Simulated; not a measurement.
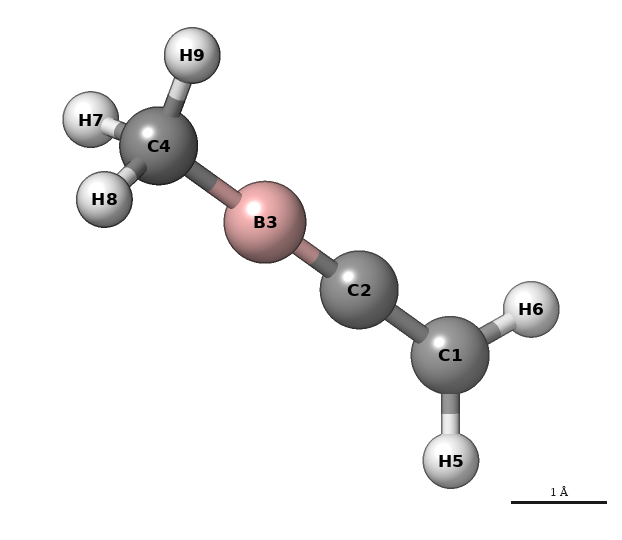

The atoms are numbered. The computed structure is the end point of a PBE-D4/def2-SVP optimisation. No frequency run is at hand to confirm it as a minimum.

What are the angles C2–C1–H5, C2–C1–H6, C1–C2–B3, C2–B3–C4, B3–C4–H7, B3–C4–H8, B3–C4–H9?

```json
{"angle": "C2–C1–H5", "degrees": "122.7"}
{"angle": "C2–C1–H6", "degrees": "122.7"}
{"angle": "C1–C2–B3", "degrees": "179.8"}
{"angle": "C2–B3–C4", "degrees": "178.2"}
{"angle": "B3–C4–H7", "degrees": "106.8"}
{"angle": "B3–C4–H8", "degrees": "114.0"}
{"angle": "B3–C4–H9", "degrees": "113.0"}
```

The calculation behind this (9 atoms in its input) needed 14 s of wall time on 2 threads of Arm Neoverse V2. The host was shared, and the program was a development build.
